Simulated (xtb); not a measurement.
**One shape, several levels: doublet [C2H2NOS]2+**

Wanted: a comparison of 3 runs (GFN2-xTB, GFN0-xTB, GFN1-xTB) of doublet [C2H2NOS]2+. 

The results are computed with xtb 6.7.1.

2 further runs of the same task are left out: 2 set aside as unsound or not needed.

## 1. The molecule

[C2H2NOS]2+: 7 atoms, total charge +2, spin state doublet. As SMILES of the parent species, `c1no[cH+]s1`. Geometry: relaxed at GFN2-xTB. That shape belongs to the parent species and isn't relaxed for this state.

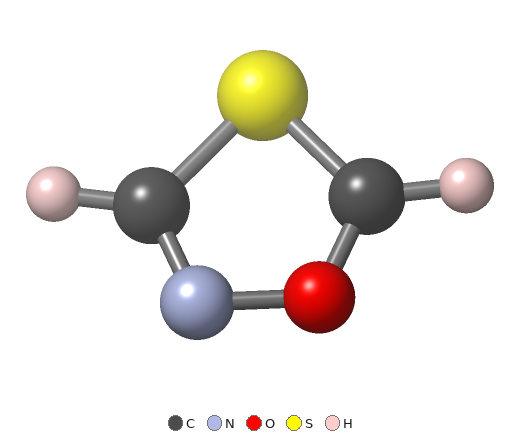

The structure, seen from a chosen angle (carbon dark grey, nitrogen light blue, oxygen red, sulfur yellow, hydrogen pink).

## 2. Energy and forces at GFN2-xTB (run 1)

Input file mol.xyz:

```xyz
7
start
C     -0.567520     0.686130     0.775290
N     -1.073670    -0.446090     0.493920
O     -0.345150    -1.119590    -0.384160
C      0.721040    -0.504010    -0.778590
S      0.926860     1.010590    -0.080210
H     -1.027020     1.366300     1.470840
H      1.365460    -0.993320    -1.497090
```

Started as:

```console
$ xtb mol.xyz --json --gfn2 --grad -c 2 --uhf 1 | tee mol.out
```

The program printed:

```text
* xtb version 6.7.1
[...]
          :  # basis functions                  28          :
[...]
          :  # electrons                        25          :
[...]
          :  Hamiltonian                  GFN2-xTB          :
[...]
          :  net charge                          2          :
          :  unpaired electrons                  1          :
[...]
   *** convergence criteria satisfied after 18 iterations ***
[...]
         ::                     SUMMARY                     ::
         :::::::::::::::::::::::::::::::::::::::::::::::::::::
         :: total energy             -14.203711919847 Eh    ::
         :: gradient norm              0.066363031400 Eh/a0 ::
         :: HOMO-LUMO gap              4.180221714930 eV    ::
         ::.................................................::
         :: SCC energy               -14.337355978449 Eh    ::
         :: -> isotropic ES            0.456564099852 Eh    ::
         :: -> anisotropic ES         -0.006182963398 Eh    ::
         :: -> anisotropic XC          0.004885137461 Eh    ::
         :: -> dispersion             -0.003563007602 Eh    ::
         :: repulsion energy           0.133644058602 Eh    ::
         :: add. restraining           0.000000000000 Eh    ::
         :: total charge               2.000000000000 e     ::
         :::::::::::::::::::::::::::::::::::::::::::::::::::::
[...]
        13        1.2396           -0.9179118             -24.9777 (HOMO)
        14                         -0.7642915             -20.7974 (LUMO)
[...]
     #   Z          covCN         q      C6AA      α(0)
     1   6 C        2.872    -0.022    28.549     8.759
     2   7 N        2.036     0.296    17.040     6.123
     3   8 O        1.868     0.138    12.807     4.833
     4   6 C        2.865     0.049    26.899     8.501
     5  16 S        2.142     0.960   107.814    17.476
     6   1 H        0.926     0.290     0.739     1.344
     7   1 H        0.925     0.290     0.740     1.345
[...]
     #   Z sym  total        # sym  WBO       # sym  WBO       # sym  WBO
 ---------------------------------------------------------------------------
     1   6 C    3.843 --     2 N    1.802     5 S    1.081     6 H    0.863
     2   7 N    3.200 --     1 C    1.802     3 O    1.116     5 S    0.143
                             4 C    0.102
     3   8 O    2.685 --     4 C    1.391     2 N    1.116
     4   6 C    3.769 --     3 O    1.391     5 S    1.375     7 H    0.877
                             2 N    0.102
     5  16 S    2.701 --     4 C    1.375     1 C    1.081     2 N    0.143
     6   1 H    0.909 --     1 C    0.863
     7   1 H    0.915 --     4 C    0.877
 ---------------------------------------------------------------------------
[...]
molecular dipole:
                 x           y           z       tot (Debye)
 q only:        1.266       1.422      -0.087
   full:        1.355       1.528      -0.090       5.195
molecular quadrupole (traceless):
[...]
          | TOTAL ENERGY              -14.203711919847 Eh   |
          | GRADIENT NORM               0.066363031400 Eh/α |
          | HOMO-LUMO GAP               4.180221714930 eV   |
           -------------------------------------------------
[...]
```

Standard error:

```text
normal termination of xtb
```

Wall time 0.025 s (1 thread of Intel Xeon 6975P-C (Granite Rapids), shared host).

## 3. Energy and forces at GFN0-xTB (run 2)

Input file coord:

```
$coord
     -1.072457370248      1.296597785889      1.465085767161  c
     -2.028942248227     -0.842987926934      0.933373527475  n
     -0.652238971915     -2.115718471870     -0.725957188036  o
      1.362568124900     -0.952440864073     -1.471321863372  c
      1.751511555871      1.909738324286     -0.151574932456  s
     -1.940786524513      2.581932804076      2.779484773145  h
      2.580345434132     -1.877102754113     -2.829090083916  h
$end
```

Started as:

```console
$ xtb coord --json --gfn 0 --grad -c 2 -u 1 | tee out.txt
```

The program printed:

```text
* xtb version 6.7.1
[...]
          :  # basis functions                  30          :
[...]
          :  # electrons                        25          :
[...]
 Zeroth order Hamiltonian       ...        0 min,  0.000 sec ( 11.201%)
[...]
         ::                     SUMMARY                     ::
         :::::::::::::::::::::::::::::::::::::::::::::::::::::
         :: total energy             -10.868613885548 Eh    ::
         :: gradient norm              0.062882855366 Eh/a0 ::
         :: HOMO-LUMO gap              4.062835750262 eV    ::
         ::.................................................::
         :: H0 energy                -14.087884195022 Eh    ::
         :: repulsion energy           0.131088651625 Eh    ::
         :: electrostat energy         3.122325876513 Eh    ::
         :: -> Gsolv                   0.000000000000 Eh    ::
         ::    -> Gsasa                0.000000000000 Eh    ::
         ::    -> Gshift               0.000000000000 Eh    ::
         :: dispersion energy         -0.001450044077 Eh    ::
         :: short-range corr.         -0.032694174588 Eh    ::
         :: add. restraining           0.000000000000 Eh    ::
         :: total charge               2.000000000000 e     ::
         :::::::::::::::::::::::::::::::::::::::::::::::::::::
[...]
        13        1.0021           -0.4302320             -11.7072 (HOMO)
        14                         -0.2809256              -7.6444 (LUMO)
[...]
     #   Z          covCN         q      C6AA      α(0)
     1   6 c        2.872     0.207    24.922     8.158
     2   7 n        2.036     0.039    20.833     6.800
     3   8 o        1.868     0.264    11.383     4.566
     4   6 c        2.865     0.079    27.678     8.596
     5  16 s        2.142     0.564   117.967    18.312
     6   1 h        0.926     0.414     0.451     1.050
     7   1 h        0.925     0.433     0.420     1.014
[...]
     #   Z sym  total        # sym  WBO       # sym  WBO       # sym  WBO
 ---------------------------------------------------------------------------
     1   6 c    3.904 --     2 n    1.740     5 s    1.089     6 h    0.962
     2   7 n    3.003 --     1 c    1.740     3 o    1.087     5 s    0.101
     3   8 o    2.943 --     4 c    1.576     2 n    1.087     5 s    0.203
     4   6 c    3.928 --     3 o    1.576     5 s    1.273     7 h    0.963
     5  16 s    2.664 --     4 c    1.273     1 c    1.089     3 o    0.203
                             2 n    0.101
     6   1 h    0.993 --     1 c    0.962
     7   1 h    0.994 --     4 c    0.963
 ---------------------------------------------------------------------------
[...]
          | TOTAL ENERGY              -10.868613885548 Eh   |
          | GRADIENT NORM               0.062882855366 Eh/α |
          | HOMO-LUMO GAP               4.062835750262 eV   |
           -------------------------------------------------
[...]
```

Standard error:

```text
normal termination of xtb
```

Run time: 0.021 s. Hardware: 1 thread of Intel Xeon 6975P-C (Granite Rapids), shared host.

## 4. Energy and forces at GFN1-xTB (run 3)

Input file coord:

```
$coord angs
    -0.5675200     0.6861300     0.7752900  C
    -1.0736700    -0.4460900     0.4939200  N
    -0.3451500    -1.1195900    -0.3841600  O
     0.7210400    -0.5040100    -0.7785900  C
     0.9268600     1.0105900    -0.0802100  S
    -1.0270200     1.3663000     1.4708400  H
     1.3654600    -0.9933200    -1.4970900  H
$end
```

Started as:

```console
$ xtb coord --grad --json --chrg 2 -u 1 --gfn1 > xtb.out
```

The program printed:

```text
* xtb version 6.7.1
[...]
[WARNING] Please study the warnings concerning your input carefully
-1- prog_main_parseArguments: The use of '--gfn1' is discouraged, please use '--gfn 1' next time
########################################################################
[...]
          :  # basis functions                  30          :
[...]
          :  # electrons                        25          :
[...]
          :  Hamiltonian                  GFN1-xTB          :
[...]
          :  net charge                          2          :
          :  unpaired electrons                  1          :
[...]
   *** convergence criteria satisfied after 17 iterations ***
[...]
         ::                     SUMMARY                     ::
         :::::::::::::::::::::::::::::::::::::::::::::::::::::
         :: total energy             -15.441121237716 Eh    ::
         :: gradient norm              0.071300827990 Eh/a0 ::
         :: HOMO-LUMO gap              4.577147115067 eV    ::
         ::.................................................::
         :: SCC energy               -15.572498647855 Eh    ::
         :: -> electrostatic           0.557854731161 Eh    ::
         :: repulsion energy           0.133753339350 Eh    ::
         :: dispersion energy         -0.002375929211 Eh    ::
         :: halogen bond corr.         0.000000000000 Eh    ::
         :: add. restraining           0.000000000000 Eh    ::
         :: total charge               2.000000000000 e     ::
         :::::::::::::::::::::::::::::::::::::::::::::::::::::
[...]
        13        1.3607           -1.0305929             -28.0439 (HOMO)
        14                         -0.8623858             -23.4667 (LUMO)
[...]
     #   Z sym  total        # sym  WBO       # sym  WBO       # sym  WBO
 ---------------------------------------------------------------------------
     1   6 C    3.702 --     2 N    1.592     5 S    1.147     6 H    0.887
     2   7 N    2.848 --     1 C    1.592     3 O    1.074
     3   8 O    2.537 --     4 C    1.320     2 N    1.074
     4   6 C    3.556 --     3 O    1.320     5 S    1.263     7 H    0.873
     5  16 S    2.587 --     4 C    1.263     1 C    1.147
     6   1 H    0.916 --     1 C    0.887
     7   1 H    0.909 --     4 C    0.873
 ---------------------------------------------------------------------------
[...]
          | TOTAL ENERGY              -15.441121237716 Eh   |
          | GRADIENT NORM               0.071300827990 Eh/α |
          | HOMO-LUMO GAP               4.577147115067 eV   |
           -------------------------------------------------
[...]
```

Standard error:

```text
normal termination of xtb
```

Wall time 0.025 s (1 thread of Intel Xeon 6975P-C (Granite Rapids), shared host).

## 5. All runs side by side

| run | level | energy (Eh) | HOMO energy (eV) | LUMO energy (eV) | dispersion energy (kJ/mol) | wall time |
| --- | --- | --- | --- | --- | --- | --- |
| 1 | GFN2-xTB | -14.203712 | -24.98 | -20.80 | -9.35 | 0.025 s |
| 2 | GFN0-xTB | -10.868614 | -11.71 | -7.64 | -3.81 | 0.021 s |
| 3 | GFN1-xTB | -15.441121 | -28.04 | -23.47 | -6.24 | 0.025 s |

## 6. Results

| quantity | value |
| --- | --- |
| run 3: total energy | -15.44112 Eh |
| run 3: HOMO energy (partly filled) | -28.04 eV |
| run 3: LUMO energy | -23.47 eV |
| run 3: dispersion energy | -6.24 kJ/mol |
| run 3: largest force on an atom | 1.909 eV/Å |

In words: Force-field and semi-empirical energies have zeros of their own, so their totals don't compare. All runs together took 0.071 s, the longest 0.025 s.
